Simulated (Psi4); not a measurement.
## Interaction calculation of Al2H4Cl2O2 (part 1 of 2)

- system: Al2H4Cl2O2
- method: SCAN/def2-SVPD, RKS (Psi4 1.11)

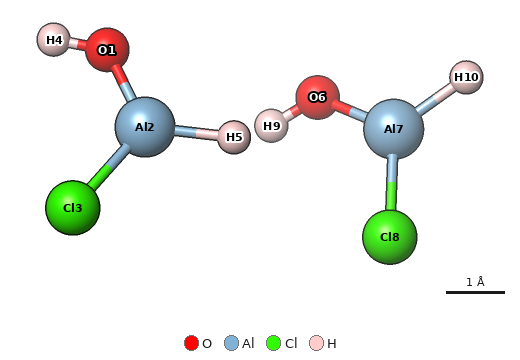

Figure 1. The structure (ball-and-stick view, seen at a tilt; atoms are numbered from 1 in the order of the input). Sticks mark near contacts. Bond lengths as drawn: Al–Cl 2.10 Å, Al–H 1.56 Å, Al–O 1.68 Å and H–O 0.96 Å.

Input file (al2cl2h4o2.in):
```
memory 1600 mb

molecule molecule1 {
  0 1
  O     -1.120060     0.385640    -0.506120
  Al     0.421040     0.199640     0.145780
  Cl     1.104940    -1.710660     0.671080
  H     -1.729460    -0.334360    -0.661220
  H      1.323540     1.459740     0.350480
  --
  0 1
  O      1.306570     3.389560    -1.218830
  Al     2.476850     4.129970    -0.261350
  Cl     4.148300     3.035280     0.371740
  H      1.343970     2.478810    -1.506850
  H      2.299290     5.629680     0.143160
  units angstrom
  symmetry c1
  no_reorient
  no_com
}

set basis def2-SVPD

e_tot = energy("scan", bsse_type='cp')
```

Launch command:
```bash
psi4 -i al2cl2h4o2.in -o al2cl2h4o2.out -n 1
```

What the program printed:
```
Psi4 1.11 release

  //>>>>>>>>>>>>>>>>>>>>>>>>>>>>>>>>>>>//
  //   ManyBody Setup: N-Body Levels 2 //
  //<<<<<<<<<<<<<<<<<<<<<<<<<<<<<<<<<<<//

    Model chemistry "(auto)" (§A):          3
        Number of 1-body computations:      2 (nocp: 0, cp: 2, vmfc_compute: 0)
        Number of 2-body computations:      1 (nocp: 0, cp: 1, vmfc_compute: 0)

    -----------------------------------------------------------------------
                               Psi4 1.11 release

    h
    h
    h

    -----------------------------------------------------------------------

    Memory:     1.5 GiB
    Threads:    1
                ecpint, einsums, f̶o̶r̶t̶e̶, gauxc, gcp, g̶d̶m̶a̶, geometric, g̶p̶u̶_̶d̶f̶c̶c̶,
                i̶n̶t̶e̶g̶r̶a̶t̶o̶r̶x̶x̶, i̶p̶i̶, libefp, m̶d̶i̶, m̶p̶2̶d̶, m̶r̶c̶c̶, ooo,
                o̶p̶e̶n̶f̶e̶r̶m̶i̶o̶n̶p̶s̶i̶4̶, pcmsolver, p̶s̶i̶4̶f̶o̶c̶k̶c̶i̶, p̶s̶i̶x̶a̶s̶,
                p̶y̶e̶i̶n̶s̶u̶m̶s̶, r̶e̶s̶p̶, s̶i̶m̶i̶n̶t̶, s̶n̶s̶m̶p̶2̶,
                v̶2̶r̶d̶m̶_̶c̶a̶s̶s̶c̶f̶

   => Loading Basis Set <=

    Name: DEF2-SVPD
    Role: ORBITAL
    Keyword: BASIS

         ---------------------------------------------------------
                                   SCF
                              RKS Reference
                        1 Threads,   1525 MiB Core
         ---------------------------------------------------------

  ==> Geometry <==

    Molecular point group: c1
    Full point group: C1

    Geometry (in Bohr), charge = 0, multiplicity = 1:

       Center              X                  Y                   Z               Mass
    ------------   -----------------  -----------------  -----------------  -----------------
      Gh(O)          -2.116606644080     0.728753983022    -0.956428186617    15.994914619570
      Gh(AL)          0.795650287863     0.377264923686     0.275484274569    26.981538530000
      Gh(CL)          2.088033985063    -3.232678893776     1.268157408272    34.968852682000
      Gh(H)          -3.268205744934    -0.631848827308    -1.249524708675     1.007825032230
      Gh(H)           2.501128116089     2.758508814376     0.662311212450     1.007825032230
         O            2.469059463739     6.405340085807    -2.303254893492    15.994914619570
         AL           4.680568153840     7.804512206357    -0.493879922888    26.981538530000
         CL           7.839150886237     5.735847914080     0.702486789878    34.968852682000
         H            2.539735220832     4.684272017046    -2.847533812146     1.007825032230
         H            4.345028383004    10.638553373967     0.270533192120     1.007825032230

  Running in c1 symmetry.

  Rotational constants: A =      0.05605  B =      0.00964  C =      0.00830 [cm^-1]
  Rotational constants: A =   1680.36304  B =    288.97101  C =    248.88357 [MHz]
  Nuclear repulsion =  129.301869930659336

  Charge       = 0
  Multiplicity = 1
  Electrons    = 40
  Nalpha       = 20
  Nbeta        = 20

  ==> Algorithm <==

  SCF Algorithm Type is DF.
  DIIS enabled.
  MOM disabled.
  Fractional occupation disabled.
  Guess Type is SAD.
  Energy threshold   = 1.00e-06
  Density threshold  = 1.00e-06
  Integral threshold = 1.00e-12

  ==> Primary Basis <==

  Basis Set: DEF2-SVPD
    Blend: DEF2-SVPD
    Number of shells: 76
    Number of basis functions: 180
    Number of Cartesian functions: 192
    Spherical Harmonics?: true
    Max angular momentum: 2

  ==> DFT Potential <==

   => LibXC <=

    Version 7.1.2

   => Composite Functional: SCAN <=

    Deriv               =              1
    GGA                 =           TRUE
    Meta                =           TRUE

    Exchange Hybrid     =          FALSE
    MP2 Hybrid          =          FALSE

   => Exchange Functionals <=

    1.0000   XC_MGGA_X_SCAN

   => Correlation Functionals <=

    1.0000   XC_MGGA_C_SCAN

   => LibXC Density Thresholds  <==

    XC_MGGA_C_SCAN:  1.00E-15
    XC_MGGA_X_SCAN:  1.00E-15

   => Molecular Quadrature <=

    Radial Scheme          =       TREUTLER
    Pruning Scheme         =           NONE
    Nuclear Scheme         =       TREUTLER

    Blocking Scheme        =         OCTREE
    BS radius alpha        =              1
    Pruning alpha          =              1
    Radial Points          =             75
    Spherical Points       =            302
    Total Points           =         216702
    Total Blocks           =           1684
    Max Points             =            256
    Max Functions          =            163
    Weights Tolerance      =       1.00E-15

   => Loading Basis Set <=

    Name: (DEF2-SVPD AUX)
    Role: JKFIT
    Keyword: DF_BASIS_SCF

  ==> Integral Setup <==

  DFHelper Memory: AOs need 0.176 GiB; user supplied 0.176 GiB.
  SCF_SUBTYPE=INCORE selected. In-core MEM_DF algorithm will be used.
  Using in-core AOs.

  ==> MemDFJK: Density-Fitted J/K Matrices <==

    J tasked:                   Yes
    K tasked:                    No
    wK tasked:                   No
    Memory [MiB]:               180
    Algorithm:                 Core
    Schwarz Cutoff:           1E-12
    Mask sparsity (%):       7.0802
    Fitting Condition:        1E-10

   => Auxiliary Basis Set <=

  Basis Set: (DEF2-SVPD AUX)
    Blend: DEF2-UNIVERSAL-JKFIT
    Number of shells: 226
    Number of basis functions: 738
    Number of Cartesian functions: 886
    Spherical Harmonics?: true
    Max angular momentum: 4

  Cached 33.4% of DFT collocation blocks in 0.690 [GiB].

  Minimum eigenvalue in the overlap matrix is 2.6743836688E-04.
  Reciprocal condition number of the overlap matrix is 3.3873759387E-05.
    Using symmetric orthogonalization.

  ==> Pre-Iterations <==

  SCF Guess: Superposition of Atomic Densities via on-the-fly atomic UHF (no occupation information).

   -------------------------
    Irrep   Nso     Nmo
   -------------------------
     A        180     180
   -------------------------
    Total     180     180
   -------------------------

  ==> Iterations <==

                           Total Energy        Delta E     RMS |[F,P]|

   @DF-RKS iter SAD:  -778.46964684031218   -7.78470e+02   0.00000e+00
   @DF-RKS iter   1:  -778.67276963264931   -2.03123e-01   4.49782e-03 DIIS/ADIIS
   @DF-RKS iter   2:  -777.21079439341804    1.46198e+00   1.02919e-02 DIIS/ADIIS
   @DF-RKS iter   3:  -778.91486917093107   -1.70407e+00   1.04464e-03 DIIS/ADIIS
   @DF-RKS iter   4:  -778.93254177937797   -1.76726e-02   4.92704e-04 DIIS/ADIIS
   @DF-RKS iter   5:  -778.93630993801196   -3.76816e-03   1.04719e-04 DIIS/ADIIS
   @DF-RKS iter   6:  -778.93652159782914   -2.11660e-04   3.65292e-05 DIIS
   @DF-RKS iter   7:  -778.93654783120724   -2.62334e-05   6.61019e-06 DIIS
   @DF-RKS iter   8:  -778.93654872113768   -8.89930e-07   9.48677e-07 DIIS
  Energy and wave function converged.

  ==> Post-Iterations <==

   Electrons on quadrature grid:
      Ntotal   =   40.0000153567 ; deviation = 1.536e-05

    Orbital Energies [Eh]
    ---------------------

    Doubly Occupied:

       1A   -101.230635     2A    -55.763958     3A    -18.981072
       4A     -9.396210     5A     -7.134987     6A     -7.131211
       7A     -7.130321     8A     -4.116458     9A     -2.656767
      10A     -2.652300    11A     -2.649085    12A     -0.946392
      13A     -0.777910    14A     -0.490334    15A     -0.394259
      16A     -0.337249    17A     -0.323701    18A     -0.317348
      19A     -0.306639    20A     -0.299449

    Virtual:

      21A     -0.047443    22A     -0.030710    23A      0.015780
      24A      0.033129    25A      0.048806    26A      0.062229
      27A      0.070996    28A      0.082890    29A      0.091236
      30A      0.097058    31A      0.104411    32A      0.107562
      33A      0.115192    34A      0.121522    35A      0.129000
      36A      0.131738    37A      0.139933    38A      0.147063
      39A      0.149552    40A      0.155071    41A      0.162016
      42A      0.180561    43A      0.190077    44A      0.198949
      45A      0.204692    46A      0.210323    47A      0.217482
      48A      0.223072    49A      0.233110    50A      0.245874
      51A      0.253773    52A      0.258120    53A      0.262844
      54A      0.275034    55A      0.279233    56A      0.287084
      57A      0.299624    58A      0.305615    59A      0.314534
      60A      0.325512    61A      0.333144    62A      0.338812
      63A      0.355201    64A      0.376915    65A      0.380363
      66A      0.388428    67A      0.399589    68A      0.412172
      69A      0.427308    70A      0.436941    71A      0.440359
      72A      0.444939    73A      0.451206    74A      0.469873
      75A      0.474652    76A      0.480168    77A      0.492027
      78A      0.501075    79A      0.512598    80A      0.530040
      81A      0.538908    82A      0.549246    83A      0.553314
      84A      0.557386    85A      0.568613    86A      0.592580
      87A      0.603148    88A      0.609321    89A      0.637144
      90A      0.671357    91A      0.683485    92A      0.696833
      93A      0.706850    94A      0.714292    95A      0.730848
      96A      0.744591    97A      0.757069    98A      0.768738
      99A      0.782890   100A      0.806781   101A      0.827668
     102A      0.848251   103A      0.860365   104A      0.884403
     105A      0.889409   106A      0.922143   107A      0.938452
     108A      0.953700   109A      0.966432   110A      0.991537
     111A      1.013208   112A      1.023353   113A      1.039979
     114A      1.049956   115A      1.097566   116A      1.113207
     117A      1.135039   118A      1.169806   119A      1.200337
     120A      1.225340   121A      1.255242   122A      1.306385
     123A      1.313957   124A      1.352812   125A      1.429486
     126A      1.437716   127A      1.455939   128A      1.491969
     129A      1.502649   130A      1.561671   131A      1.734908
     132A      1.741491   133A      1.755985   134A      1.818777
     135A      1.840605   136A      1.858689   137A      2.035275
     138A      2.130587   139A      2.168125   140A      2.306799
     141A      2.317445   142A      2.374904   143A      2.432097
     144A      2.466801   145A      2.475951   146A      2.516437
     147A      2.522832   148A      2.550255   149A      2.562301
     150A      2.612613   151A      2.639203   152A      2.663057
     153A      2.768364   154A      2.805680   155A      2.877074
     156A      2.917076   157A      2.949959   158A      3.063583
     159A      3.215780   160A      3.344601   161A      3.980566
     162A      4.031787   163A      4.432747   164A      4.519908
     165A      4.625858   166A      4.850213   167A      5.325374
     168A      5.588115   169A      5.995210   170A      6.961037
     171A      8.043678   172A     11.263209   173A     11.778932
     174A     12.024701   175A     24.645139   176A     24.710751
     177A     24.907910   178A     34.989396   179A     88.737426
     180A    156.454946

    Final Occupation by Irrep:
              A
    DOCC [    20 ]
    NA   [    20 ]
    NB   [    20 ]

  @DF-RKS Final Energy:  -778.93654872113768

   => Energetics <=

    Nuclear Repulsion Energy =            129.3018699306593362
    One-Electron Energy =               -1334.5867062800966778
    Two-Electron Energy =                 482.6586953341554818
    DFT Exchange-Correlation Energy =     -56.3104077058559511
    Empirical Dispersion Energy =           0.0000000000000000
    VV10 Nonlocal Energy =                  0.0000000000000000
    Total Energy =                       -778.9365487211376831

Computation Completed

Properties will be evaluated at   0.000000,   0.000000,   0.000000 [a0]

Properties computed using the SCF density matrix

 Multipole Moments:

 ------------------------------------------------------------------------------------
     Multipole            Electronic (a.u.)      Nuclear  (a.u.)        Total (a.u.)
 ------------------------------------------------------------------------------------

 L = 1.  Multiply by 2.5417464519 to convert [e a0] to [Debye]
 Dipole X            :       -220.9345166          220.7501904           -0.1843262
 Dipole Y            :       -265.7029618          265.5336193           -0.1693425
 Dipole Z            :         15.3156322          -15.4812033           -0.1655711
 Magnitude           :                                                    0.3001113

 ------------------------------------------------------------------------------------

	total time  =         20 seconds =       0.33 minutes

    Psi4 run time: 0:00:19.98

    -----------------------------------------------------------------------
                               Psi4 1.11 release

    h
    h
    h
```

Timing: the Psi4 run behind this (10 atoms in its input) took 59 s (wall time) on one thread of Intel Xeon 6975P-C (Granite Rapids). The host was shared with other jobs.
